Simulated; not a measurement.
# HfTe2 in P4_2/nmc, a phase reached by a soft mode: following an unstable mode, part 2 of 2

Wanted: the energy along a soft mode of HfTe2 in P4_2/nmc, a phase reached by a soft mode and the structure at the end.

DFT PBEsol, scalar-relativistic, plane waves, PAW; PAW set soft_1.

So far. Step 4 (The mode frozen in, largest atomic shift 0.22 Å): The run ends at a pressure of 0.07 GPa, with forces up to 0.22 eV/Å. Step 5 (Energy along the mode, all amplitudes (two of the runs …): The lowest of the steps tried is at 0.22 Å, 2.84 meV/atom below the parent; the bottom of the well need not coincide with a step.

The structure was built from a prototype and need not be the compound's stable phase.

## (6) Relaxation from the frozen mode

Starting from the lowest point found, all atoms and the cell are let go, so that strain and other modes of the same symmetry can join in.

input.yaml

```yaml
crystal:
  lattice:
    - [4.9090731422, 0.0, 0.0]
    - [0.0, 4.9090731422, 0.0]
    - [0.0, 0.0, 7.1995072416]
  atoms:
    - { symbol: Hf, position: [0.5191073934, 0.5191073934, 0.5] }
    - { symbol: Hf, position: [0.0191073934, 0.0191073934, 0.0] }
    - { symbol: Te, position: [0.0153696818, 0.4579030281, 0.7067918075] }
    - { symbol: Te, position: [0.4579030281, 0.0153696818, 0.2932081925] }
    - { symbol: Te, position: [-0.0420969719, 0.5153696818, 0.2067918075] }
    - { symbol: Te, position: [0.5153696818, -0.0420969719, 0.7932081925] }
kpoints:
  mp_grid: { grid: [8, 8, 6] }
hamiltonian:
  xc: pbesol
  pseudopotentials: { kind: paw, paw: { folder: soft_1 }, xc_functional: pbe }
scf:
  occupations: { method: methfessel_paxton, width: 0.2 }
output:
  forces: true
  stress: true
  eigenvalues: true
relax:
  adjacent_minimum: "off"
  f_tol: 0.002
  max_steps: 120
  cell: { stress_tol: 0.03 }
```

The run is started by

```bash
dft run input.yaml --threads 4 --pin off --max-ram 10240MiB --backend cpu --events-out ev --progress --plain --runs-dir out
```

Numbers of over 12 decimals in the logs are rounded to 6 here.

Output:

```text
[...]
Crystal: 6 atoms, lattice volume = 173.501 Å³
Basis set: ecut = 420 eV, 3421 PW (Γ), exchange–correlation on 72×72×100 points (8 copies of the dense FFT grid, shifted against one another)
Bands: 70, of which v1, the nominal top of the filled ones, is band 58 counted from 1 (57 counted from 0)
Symmetry: 4 space group operations
[...]
k-points: 84 of 384 (time reversal used)
[...]
SCF iter   1: F=—  HF=-58811.860059 eV  |F-HF|=—  |Δ(HF+E_count)|=         —  Δρ=8.07e-2  dr2=2.91e1  ethr=3.10e-3  ⟨swp⟩=6.1  Hψ=20636  notcnv=0
[...]
SCF iter  11: F=-58806.891322 eV  HF=-58806.891322 eV  |F-HF|=1.54e-9  |Δ(HF+E_count)|=   1.06e-7  S|Δr|=    0.00e0  Δρ=1.29e-6  dr2=4.16e-9  ethr=8.62e-11  ⟨swp⟩=4.3  Hψ=19295  notcnv=0
SCF 1 converged in 11 iterations: F = -58806.891322 eV  dr2 = 4.16e-9
[...]
relax step   1: F+E_penalty+E_count = -58806.89132206 eV  Δ(F+E_penalty+E_count) = +0.000e0 eV  max|allowed force component| = 2.177e-1 eV/Å  Δτ_max = 0.0000 Å  P = +0.069 GPa  Ω = 173.501 Å³  (11 SCF iters, dr2 threshold 1.00e-7 eV, accepted)
Crystal: 6 atoms, lattice volume = 174.523 Å³
Basis set: ecut = 420 eV, 3427 PW (Γ), exchange–correlation on 72×72×100 points (8 copies of the dense FFT grid, shifted against one another)
[...]
iter 1 solved again at ethr=2.68e-5 eV; its pass at ethr=3.10e-3 eV (dr2=3.11e-2 eV) is discarded
[...]
SCF iter   7: F=-58806.906638 eV  HF=-58806.906638 eV  |F-HF|=8.45e-9  |Δ(HF+E_count)|=   1.47e-7  S|Δr|=    0.00e0  Δρ=4.76e-6  dr2=1.76e-8  ethr=5.17e-10  ⟨swp⟩=7.2  Hψ=31334  notcnv=0
SCF 2 converged in 7 iterations: F = -58806.906638 eV  dr2 = 1.76e-8
relax step   2: F+E_penalty+E_count = -58806.90663773 eV  Δ(F+E_penalty+E_count) = -1.532e-2 eV  max|allowed force component| = 1.356e-1 eV/Å  Δτ_max = 0.0927 Å  P = +0.049 GPa  Ω = 174.523 Å³  energy of the carried Pulay correction = -2.259e-4 eV  (7 SCF iters, dr2 threshold 6.00e-7 eV, accepted)
Crystal: 6 atoms, lattice volume = 174.550 Å³
Basis set: ecut = 420 eV, 3423 PW (Γ), exchange–correlation on 72×72×100 points (8 copies of the dense FFT grid, shifted against one another)
[...]
SCF iter   6: F=-58806.923135 eV  HF=-58806.923135 eV  |F-HF|=1.57e-8  |Δ(HF+E_count)|=   7.50e-8  S|Δr|=    0.00e0  Δρ=6.84e-6  dr2=3.81e-8  ethr=5.17e-10  ⟨swp⟩=6.8  Hψ=26665  notcnv=0
SCF 3 converged in 6 iterations: F = -58806.923135 eV  dr2 = 3.81e-8
[...]
relax step   3: F+E_penalty+E_count = -58806.92313515 eV  Δ(F+E_penalty+E_count) = -1.650e-2 eV  max|allowed force component| = 6.880e-2 eV/Å  Δτ_max = 0.0249 Å  P = -0.042 GPa  Ω = 174.550 Å³  energy of the carried Pulay correction = -2.319e-4 eV  (6 SCF iters, dr2 threshold 6.00e-7 eV, accepted)
[...]
relax step   4: F+E_penalty+E_count = -58806.93734098 eV  Δ(F+E_penalty+E_count) = -1.421e-2 eV  max|allowed force component| = 6.029e-2 eV/Å  Δτ_max = 0.0546 Å  P = -0.039 GPa  Ω = 174.813 Å³  energy of the carried Pulay correction = -2.896e-4 eV  (6 SCF iters, dr2 threshold 2.96e-7 eV, accepted)
[...]
relax step   5: F+E_penalty+E_count = -58806.95310751 eV  Δ(F+E_penalty+E_count) = -1.577e-2 eV  max|allowed force component| = 1.033e-1 eV/Å  Δτ_max = 0.1950 Å  P = -0.187 GPa  Ω = 175.562 Å³  energy of the carried Pulay correction = -4.532e-4 eV  (8 SCF iters, dr2 threshold 2.27e-7 eV, accepted)
[...]
relax step   6: F+E_penalty+E_count = -58806.96377216 eV  Δ(F+E_penalty+E_count) = -1.066e-2 eV  max|allowed force component| = 1.856e-2 eV/Å  Δτ_max = 0.0272 Å  P = +0.020 GPa  Ω = 175.098 Å³  energy of the carried Pulay correction = -3.521e-4 eV  (6 SCF iters, dr2 threshold 6.00e-7 eV, accepted)
[...]
relax step   7: F+E_penalty+E_count = -58806.96419009 eV  Δ(F+E_penalty+E_count) = -4.179e-4 eV  max|allowed force component| = 3.274e-3 eV/Å  Δτ_max = 0.0044 Å  P = +0.013 GPa  Ω = 175.120 Å³  energy of the carried Pulay correction = -3.569e-4 eV  (5 SCF iters, dr2 threshold 7.89e-8 eV, accepted)
[...]
relax step   8: F+E_penalty+E_count = -58806.96421046 eV  Δ(F+E_penalty+E_count) = -2.037e-5 eV  max|allowed force component| = 3.813e-4 eV/Å  Δτ_max = 0.0015 Å  P = +0.012 GPa  Ω = 175.131 Å³  energy of the carried Pulay correction = -3.592e-4 eV  (5 SCF iters, dr2 threshold 5.72e-9 eV, accepted)
Basis set: ecut = 420 eV, 3435 PW (Γ), exchange–correlation on 72×72×96 points (8 copies of the dense FFT grid, shifted against one another)
[...]
SCF iter   1: F=—  HF=-58806.964345 eV  |F-HF|=—  |Δ(HF+E_count)|=         —  Δρ=1.40e-4  dr2=8.12e-7  ethr=6.47e-7  ⟨swp⟩=3.0  Hψ=36719  notcnv=0
eigensolver tolerance schedule: the retry pair's looser diagonalisation over-reported the residual by 923.85 of it (diagonalisation noise at 0.24 of the residual, at the tolerance the schedule requests for it); recorded, not acted on — ethr = c·dr2/N_el stays at c = 1.0e-1
[...]
SCF iter   2: F=—  HF=-58806.964600 eV  |F-HF|=—  |Δ(HF+E_count)|=   2.54e-4  S|Δr|=    0.00e0  Δρ=8.43e-6  dr2=8.06e-8  ethr=7.00e-10  ⟨swp⟩=2.0  Hψ=10819  notcnv=0
[...]
SCF iter   7: F=-58806.964600 eV  HF=-58806.964600 eV  |F-HF|=2.18e-11  |Δ(HF+E_count)|=  2.91e-11  S|Δr|=    0.00e0  Δρ=2.74e-8  dr2=1.53e-12  ethr=1.00e-12  ⟨swp⟩=6.0  Hψ=27715  notcnv=0
SCF 9 converged in 7 iterations: F = -58806.964600 eV  dr2 = 1.53e-12
relax step   9: F+E_penalty+E_count = -58806.96459952 eV  Δ(F+E_penalty+E_count) = -3.891e-4 eV  max|allowed force component| = 4.525e-4 eV/Å  Δτ_max = 0.0000 Å  P = +0.013 GPa  Ω = 175.131 Å³  stress off target by 1.43e-2 GPa  SCF on the basis re-selected at this cell (its energy is not comparable with the rows above)  (7 SCF iters)
basis re-selected at this cell: Δ(F+E_penalty+E_count) = -3.891e-4 eV, ΔP = +0.001 GPa vs the last step (what re-selecting the basis moved, of the pressure what is left beyond the Pulay correction that the steps carried, after the strain that the cell walked since its last selection, with what the two solves' SCF thresholds leave and, on support functions, any second-order correction that the steps lacked; it is no measure of the basis error at this ecutwfc). The dense FFT grid was sized anew with the basis: this SCF ran on 36×36×48 points, the steps before it on 36×36×50, so part of this shift can come from that change (see relax.cell in the input reference). [rest of the remark cut]
SCF converged after 7 iterations
[...]
Free energy (F): -58806.964600 eV
[...]
Internal energy: -58806.972532 eV  (E = F + TS)
E sigma→0 (E₀):  -58806.966583 eV
Entropy (-TS):   0.007933 eV (1.322 meV/atom)
Fermi energy:    11.593638 eV
[...]
--- Forces (eV/Å), atoms counted from 1 ---
  atom   1  Hf    -0.00020295    -0.00020295     0.00000000
  atom   2  Hf    -0.00020295    -0.00020295     0.00000000
  atom   3  Te     0.00017922     0.00002276    -0.00045254
  atom   4  Te     0.00002276     0.00017922     0.00045254
  atom   5  Te     0.00002276     0.00017922    -0.00045254
  atom   6  Te     0.00017922     0.00002276     0.00045254
  max |Σ_I F_I| component: 1.96e-6 eV/Å
--- Stress (GPa, compression-positive) ---
        0.012577      -0.001720       0.000000
       -0.001720       0.012577       0.000000
        0.000000       0.000000       0.013220
  P = ⅓ Tr σ = 0.0128 GPa (0.128 kbar)
--- Band table (eV; the first three rows and the last of 84) ---
  k-point 0: bands = [... 54 lower, 10.0989, 11.0074, 11.4198, 11.5964, 11.9005, 11.9856, 12.2712, 13.0533, ... 8 higher]
  k-point 1: bands = [... 54 lower, 10.0401, 11.0023, 11.4073, 11.4409, 11.5933, 12.1171, 12.2833, 13.0847, ... 8 higher]
  k-point 2: bands = [... 54 lower, 9.8703, 10.5484, 11.2149, 11.5088, 11.5638, 12.0684, 12.3572, 12.5793, ... 8 higher]
  k-point 83: bands = [... 54 lower, 10.2077, 10.2077, 10.5090, 10.5090, 12.5771, 12.5771, 13.3771, 13.3771, ... 8 higher]
--- Relaxed structure (8 steps of the walk, 8 accepted, 1 SCFs on fresh bases) ---
  F+E_penalty+E_count = -58806.96459952 eV   max|allowed force component| = 4.525e-4 eV/Å   (the final SCF, on the basis selected at the relaxed cell)
  cell:  # Å, volume = 175.1309 Å³
    - [4.969457, 6.956750065472211e-5, 0.0]
    - [6.956750065472211e-5, 4.969457, 0.0]
    - [0.0, 0.0, 7.091613]
  atoms:
    - { symbol: Hf, position: [0.543055, 0.543055, 0.500000] }
    - { symbol: Hf, position: [0.043055, 0.043055, -6.425341504682522e-19] }
    - { symbol: Te, position: [0.034079, 0.415245, 0.679633] }
    - { symbol: Te, position: [0.415245, 0.034079, 0.320367] }
    - { symbol: Te, position: [-0.084755, 0.534079, 0.179633] }
    - { symbol: Te, position: [0.534079, -0.084755, 0.820367] }
```

It took 5.6 min on 4 threads of Arm Neoverse V1, shared host; peak memory 1.1 GiB.

Step by step:

```tsv
step	energy less that of the first step (eV)	largest force component (eV/Å)	pressure (GPa)	volume (Å³)
1	0.0000	0.2177	0.07	173.50
2	-0.0153	0.1356	0.05	174.52
3	-0.0318	0.0688	-0.04	174.55
4	-0.0460	0.0603	-0.04	174.81
5	-0.0618	0.1033	-0.19	175.56
6	-0.0724	0.0186	0.02	175.10
7	-0.0729	0.0033	0.01	175.12
8	-0.0729	0.0004	0.01	175.13
9*	-0.0733	0.0005	0.01	175.13
```

Relaxation steps marked * repeat the geometry before them on a plane-wave basis chosen anew for their cell, so energy and pressure can jump there.

The run keeps the 4 symmetry operations that it works with, so distortions that break them were not tested.

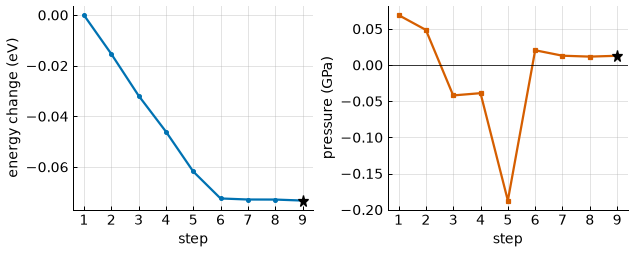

Energy and pressure along the relaxation. Stars mark steps on a basis chosen anew.

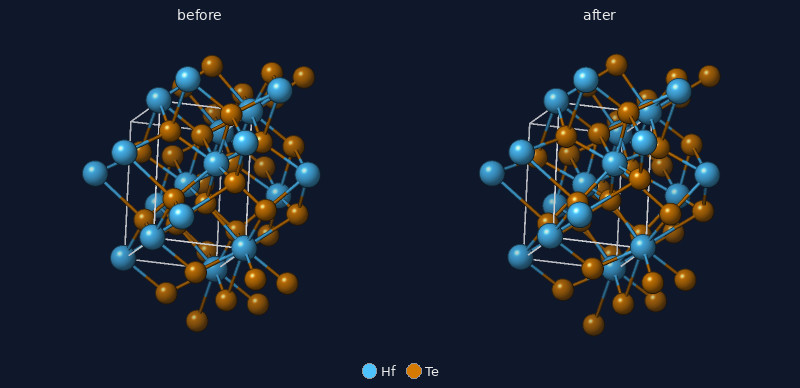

The structure before and after the relaxation, drawn at the same scale.

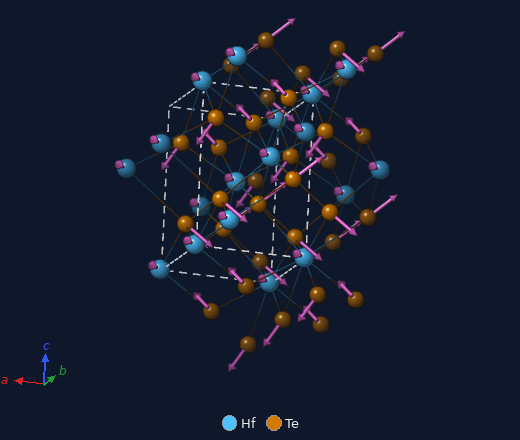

Displacements in the relaxation, exaggerated, measured against the changing cell; the longest in the cell stands for 0.30 Å. 1×2×1 cells are drawn. Some periodic images of atoms are drawn too.

```tsv
conventional cell, symmetrised	before	after	change
a (Å)	7.200	7.092	-1.5 %
b (Å)	6.942	7.028	+1.2 %
c (Å)	6.942	7.028	+1.2 %
volume (Å³/atom)	28.92	29.19	+0.9 %
```

The atoms that moved most (Å, as changes of fractional coordinates times the final cell):

```tsv
atom	dx	dy	dz	length
Te6	0.093	-0.212	0.193	0.301
Te5	-0.212	0.093	-0.193	0.301
Te3	0.093	-0.212	-0.193	0.301
Te4	-0.212	0.093	0.193	0.301
Hf1	0.119	0.119	0.000	0.168
Hf2	0.119	0.119	0.000	0.168
```

Numbers from this step:

```
pressure        : 0.01279 GPa
volume per atom : 29.19 Å³
```

The distorted start has space group Aea2; the relaxation ends in Aea2.

## (7) The new phase in its own primitive cell

The relaxed structure is symmetrised, reduced to its primitive cell and relaxed tightly, as its phonons need.

input.yaml, the sections that differ from step 6:

```yaml
crystal:
  lattice:
    - [7.0916131312, 0.0, 0.0]
    - [0.0, 3.5138874324, 3.5139858157]
    - [0.0, -3.5138874324, 3.5139858157]
  atoms:
    - { symbol: Hf, position: [0.5, 0.5430552684, 0.5430552684] }
    - { symbol: Hf, position: [0.0, 0.0430552684, 0.0430552684] }
    - { symbol: Te, position: [0.6796327357, 0.0340793902, 0.4152454447] }
    - { symbol: Te, position: [0.3203672643, 0.4152454447, 0.0340793902] }
    - { symbol: Te, position: [0.1796327357, 0.9152454447, 0.5340793902] }
    - { symbol: Te, position: [0.8203672643, 0.5340793902, 0.9152454447] }
kpoints:
  mp_grid: { grid: [6, 8, 8] }
relax:
  adjacent_minimum: "off"
  f_tol: 0.001
  max_steps: 60
  cell: { stress_tol: 0.01 }
# hamiltonian, scf, output: as in step 6
```

Output:

```text
[...]
Crystal: 6 atoms, lattice volume = 175.131 Å³
Basis set: ecut = 420 eV, 3435 PW (Γ), exchange–correlation on 96×72×72 points (8 copies of the dense FFT grid, shifted against one another)
Bands: 70, of which v1, the nominal top of the filled ones, is band 58 counted from 1 (57 counted from 0)
Symmetry: 4 space group operations
[...]
k-points: 84 of 384 (time reversal used)
[...]
cell:  # Å, volume = 175.1598 Å³
    - [7.092030, 0.0, 0.0]
    - [0.0, 3.514177, 3.514068]
    - [0.0, -3.514177, 3.514068]
  atoms:
    - { symbol: Hf, position: [0.5, 0.543068, 0.543068] }
    - { symbol: Hf, position: [0.0, 0.043068, 0.043068] }
    - { symbol: Te, position: [0.679611, 0.034083, 0.415229] }
    - { symbol: Te, position: [0.320389, 0.415229, 0.034083] }
    - { symbol: Te, position: [0.179611, 0.915229, 0.534083] }
    - { symbol: Te, position: [0.820389, 0.534083, 0.915229] }
[key lines of the parts left out:]
SCF converged after 6 iterations
Free energy (F): -58806.964601 eV
Fermi energy:    11.591089 eV
P = ⅓ Tr σ = 0.0011 GPa (0.011 kbar)
```

Run time: 2.5 min. Hardware: 4 threads; peak memory 1.1 GiB.

Little changed from the start: no atom moved by 0.005 Å and no cell edge by 0.1 %.

This step gave:

- pressure: 0.001112 GPa

The largest force component left is 0.20 meV/Å and the pressure is 0.001 GPa, within the tolerances set. The cell now holds 29.19 Å³/atom.

## (8) Modes of the new phase

A relaxed structure may still be a saddle point, so its zone-centre modes are computed. No field response is asked, since the mesh shows no gap.

input.yaml, the sections that differ from step 7:

```yaml
crystal:
  lattice:
    - [7.092029585, 0.0, 0.0]
    - [0.0, 3.5141771983, 3.5140678161]
    - [0.0, -3.5141771983, 3.5140678161]
  atoms:
    - { symbol: Hf, position: [0.5, 0.5430675062, 0.5430675062] }
    - { symbol: Hf, position: [0.0, 0.0430675062, 0.0430675062] }
    - { symbol: Te, position: [0.6796109793, 0.0340831272, 0.4152294698] }
    - { symbol: Te, position: [0.3203890207, 0.4152294698, 0.0340831272] }
    - { symbol: Te, position: [0.1796109793, 0.9152294698, 0.5340831272] }
    - { symbol: Te, position: [0.8203890207, 0.5340831272, 0.9152294698] }
output:
  eigenvalues: true
phonons:
  method: dfpt
# kpoints, hamiltonian, scf: as in step 7
# relax: removed
```

Output:

```text
Engine: dft, aarch64-unknown-linux-gnu
Pseudopotentials: kind: paw
Pseudopotential: Hf, paw, valence charge 26, recommended cutoff 420 eV (normal), soft_1/Hf.paw
Pseudopotential: Te, paw, valence charge 16, recommended cutoff 420 eV (normal), soft_1/Te.paw
Functional definition: PBEsol
  exchange = pbesol_x
  correlation = pbesol_c
Crystal: 6 atoms, lattice volume = 175.160 Å³
Basis set: ecut = 420 eV, 3435 PW (Γ), exchange–correlation on 96×72×72 points (8 copies of the dense FFT grid, shifted against one another)
Bands: 70, of which v1, the nominal top of the filled ones, is band 58 counted from 1 (57 counted from 0)
Symmetry: 4 space group operations
k-points: 196 of 384 (irreducible under 1 space group operation, time reversal used)
Non-local potential: Hf, projectors of the file, l = 0: 3, l = 1: 2, l = 2: 2, l = 3: 3
Non-local potential: Te, projectors of the file, l = 0: 2, l = 1: 2, l = 2: 2, l = 3: 1
PAW form: soft (Blöchl's): semilocal exchange-correlation on the pseudo side does not see the compensation charge
PAW frozen core: Hf, regenerated for the run's functional, and the local potential with it (the file was generated under x = pbe(κ = 0.804, μ = 0.219515), c = pbe(β = 0.066725))
PAW frozen core: Te, regenerated for the run's functional, and the local potential with it (the file was generated under x = pbe(κ = 0.804, μ = 0.219515), c = pbe(β = 0.066725))
PAW one-centre angular grid: Hf, 590 points (default); XC on 64 Gauss nodes
PAW one-centre angular grid: Te, 590 points (default); XC on 64 Gauss nodes
Initial density: superposition of atomic densities (chi_scale 0.1, normalization cell, long waves kept (reshape's long-wave potential 0.00 eV rms))
Initial wavefunctions: pseudopotential atomic-orbital guess
Functional: x = pbesol(κ = 0.804, μ = 0.123457), c = pbesol(β = 0.046)
SCF iter   1: F=—  HF=-58812.255266 eV  |F-HF|=—  |Δ(HF+E_count)|=         —  Δρ=8.39e-2  dr2=3.22e1  ethr=3.10e-3  ⟨swp⟩=6.1  Hψ=48363  notcnv=0
preconditioner: auto → LDOS  [metal: Δε(μ)=0.009 eV  Ē_g=12.591 eV  σ=0.200 eV  W_gap=0.04  n_scr=48 (ndim 8)  ℏωp=21.7 eV  f_vac=0.034  D(μ)=3.98/eV (n_scr^D=28)  β→1.0]
SCF iter   2: F=—  HF=-58810.018221 eV  |F-HF|=—  |Δ(HF+E_count)|=    2.24e0  S|Δr|=    0.00e0  Δρ=5.53e-2  dr2=1.03e1  ethr=3.10e-3  ⟨swp⟩=4.1  Hψ=32590  notcnv=0  defer=614
preconditioner: auto → Resta (q_TF=auto, 2.547 Å⁻¹)  ε∞=5.3  [insulator: Δε(μ)=0.351 eV  Ē_g=10.511 eV  σ=0.200 eV  W_gap=0.96  n_scr=48 (ndim 8)  ℏωp=21.7 eV  f_vac=0.038  D(μ)=-0.01/eV (n_scr^D=0)  ε∞_Penn≈5.3  β→0.5]
SCF iter   3: F=—  HF=-58807.075649 eV  |F-HF|=—  |Δ(HF+E_count)|=    2.94e0  S|Δr|=    0.00e0  Δρ=1.30e-2  dr2=6.72e-1  ethr=3.10e-3  ⟨swp⟩=3.1  Hψ=28295  notcnv=0  defer=644
SCF iter   4: F=—  HF=-58806.974730 eV  |F-HF|=—  |Δ(HF+E_count)|=   1.01e-1  S|Δr|=    0.00e0  Δρ=5.94e-3  dr2=1.03e-1  ethr=5.80e-4  ⟨swp⟩=1.5  Hψ=15804  notcnv=0  defer=644
SCF iter   5: F=—  HF=-58806.974383 eV  |F-HF|=—  |Δ(HF+E_count)|=   3.47e-4  S|Δr|=    0.00e0  Δρ=3.02e-3  dr2=3.68e-2  ethr=8.91e-5  ⟨swp⟩=2.0  Hψ=19005  notcnv=0  defer=644
SCF iter   6: F=—  HF=-58806.965013 eV  |F-HF|=—  |Δ(HF+E_count)|=   9.37e-3  S|Δr|=    0.00e0  Δρ=1.01e-3  dr2=4.60e-3  ethr=3.17e-5  ⟨swp⟩=2.0  Hψ=18597  notcnv=0  defer=644
SCF iter   7: F=—  HF=-58806.964569 eV  |F-HF|=—  |Δ(HF+E_count)|=   4.43e-4  S|Δr|=    0.00e0  Δρ=2.85e-4  dr2=3.17e-4  ethr=3.96e-6  ⟨swp⟩=2.0  Hψ=18942  notcnv=0  defer=634
SCF iter   8: F=—  HF=-58806.964620 eV  |F-HF|=—  |Δ(HF+E_count)|=   5.09e-5  S|Δr|=    0.00e0  Δρ=1.22e-4  dr2=7.62e-5  ethr=2.73e-7  ⟨swp⟩=2.9  Hψ=25177  notcnv=0  defer=632
SCF iter   9: F=—  HF=-58806.964612 eV  |F-HF|=—  |Δ(HF+E_count)|=   8.11e-6  S|Δr|=    0.00e0  Δρ=2.36e-5  dr2=1.79e-6  ethr=6.57e-8  ⟨swp⟩=2.0  Hψ=15395  notcnv=0  defer=632
SCF iter  10: F=—  HF=-58806.964601 eV  |F-HF|=—  |Δ(HF+E_count)|=   1.10e-5  S|Δr|=    0.00e0  Δρ=8.51e-6  dr2=3.14e-7  ethr=1.55e-9  ⟨swp⟩=2.0  Hψ=25123  notcnv=0  defer=675
SCF iter  11: F=—  HF=-58806.964601 eV  |F-HF|=—  |Δ(HF+E_count)|=   1.26e-8  S|Δr|=    0.00e0  Δρ=1.42e-6  dr2=3.59e-9  ethr=2.71e-10  ⟨swp⟩=2.0  Hψ=15722  notcnv=0  defer=675
SCF iter  12: F=—  HF=-58806.964601 eV  |F-HF|=—  |Δ(HF+E_count)|=   1.98e-9  S|Δr|=    0.00e0  Δρ=3.55e-7  dr2=3.29e-10  ethr=3.09e-12  ⟨swp⟩=3.0  Hψ=27227  notcnv=0  defer=675
SCF iter  13: F=—  HF=-58806.964601 eV  |F-HF|=—  |Δ(HF+E_count)|=  2.91e-11  S|Δr|=    0.00e0  Δρ=1.05e-7  dr2=1.91e-11  ethr=1.00e-12  ⟨swp⟩=2.0  Hψ=24361  notcnv=0  defer=675
SCF iter  14: F=-58806.964601 eV  HF=-58806.964601 eV  |F-HF|=2.91e-11  |Δ(HF+E_count)|=  4.37e-11  S|Δr|=    0.00e0  Δρ=3.36e-8  dr2=2.61e-12  ethr=1.00e-12  ⟨swp⟩=14.9  Hψ=82679  notcnv=0
SCF 1 converged in 14 iterations: F = -58806.964601 eV  dr2 = 2.61e-12
[...]
DFPT response loops at Γ: preconditioner auto → Kerker (q_TF=auto, 2.547 Å⁻¹) (partly filled bands, converged f_vac=0.054); β = 1.00, the filter's whole step (`scf.mixing.beta` (0.50) is not read by the response loops under this deck's `scf.mixing.preconditioner`; to damp them name `kerker` or `kerker_dos`, under which they read `scf.mixing.beta`, and type it under 1.00, their step now; both keys bind the ground state too); Broyden in place of MSR1
```

Elapsed: 10 min, on 4 threads; peak memory 6.1 GiB.

The run was cut off at the time limit after its SCF cycle had converged; no result of it is taken.

The program's message: “Warning:”

## (9) What came out

```json
{"unstable mode of the parent": "q = (0, 0, 0), 31i cm⁻¹", "depth at the lowest point sampled": "2.84 meV/atom", "largest atomic shift at that point": "0.22 Å", "space group reached (within 0.01 Å)": "Aea2", "energy gained over the parent (first relaxation, on the mesh of the frozen mode)": "15.3 meV/atom", "volume per atom, phase reached": "29.2 Å³"}
```

Along this mode the structure falls into Aea2, 15.3 meV/atom below the parent. At the parent's cell the well is 2.841 meV/atom deep on the steps tried, with its lowest point at a shift of 0.22 Å. Relaxing atoms and cell changes the gain by +12.42 meV/atom against the lowest step (energies at zero smearing). Most of the total comes from this relaxation. The modes of the phase reached were not computed on this path. Each path keeps the symmetry of its pattern, so a lower phase may lie along a pattern not tried. With no gap, or one that is small against the smearing, the frequencies hang on the k mesh and the smearing, most of all near Kohn anomalies. A semilocal functional can close a gap that the real compound would have, so the metallic treatment may be an artefact of the level. Spin-orbit coupling is left out, which can matter for the heavy elements here. The PAW files were made for PBE and serve the other functionals too. The starting cell was built on a prototype and not taken from a measurement, so the phase need not exist.

[Logs are printed without paths, hosts, clocks, repeated set-up lines and the standing remarks that a program may print on its own settings, such as how far it seeks lower states.]

[Hosts, paths, dates, database ids (printed as entryN), source tags and the programs' standing remarks are cut or masked in the printed files.]
